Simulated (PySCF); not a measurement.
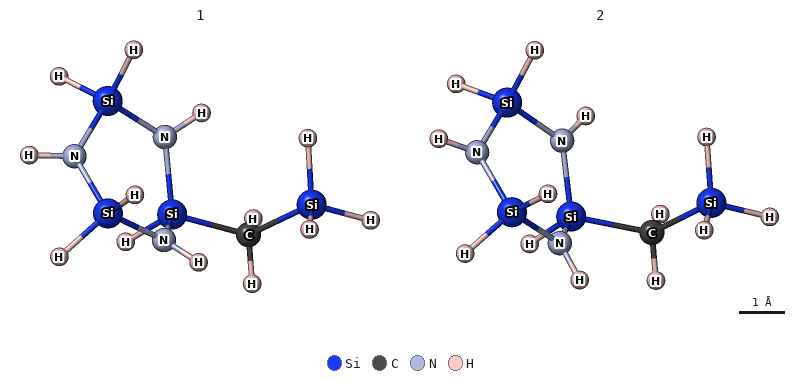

Two geometries of CH₁₃N₃Si₄, drawn at one scale. One is the start of a relaxation, the other its converged end. Style: ball-and-stick. Shown from a free direction.

Level of theory: PySCF, PBE0-D3(BJ)/def2-SVP geometry optimisation, gas phase. 

Which of the two is the end point?

Answer. Structure 1 is the relaxed one. The start comes from GFN2-xTB. Its atoms were then displaced at random by about 0.01 Å. An H atom moves most after the best rigid fit: 0.69 Å. Largest moves by element: H 0.69 Å, N 0.20 Å, Si 0.20 Å, C 0.09 Å. Near-neighbour distances that change, for instance: H–Si 1.449 → 1.496 Å, C–Si 1.923 → 1.880 Å, N–Si 1.708 → 1.748 Å, H–N 0.983 → 1.016 Å. Among the angles between lasting bonds that change: H–Si–H 112.6° → 107.0°, Si–N–H 113.9° → 118.7°, Si–N–Si 125.9° → 121.5°. Among other motions, torsion angles change about N–Si by about 25°, N–Si by about 20°. The energy falls by 0.335 eV in 18 geometry steps.

Timing: the PBE0-D3(BJ)/def2-SVP geometry optimisation behind this (21 atoms in its input) needed 17 min (wall time) on one thread of Intel Xeon at 2.5 GHz, with a peak memory of 0.95 GiB. The host was shared, so the time is rough.
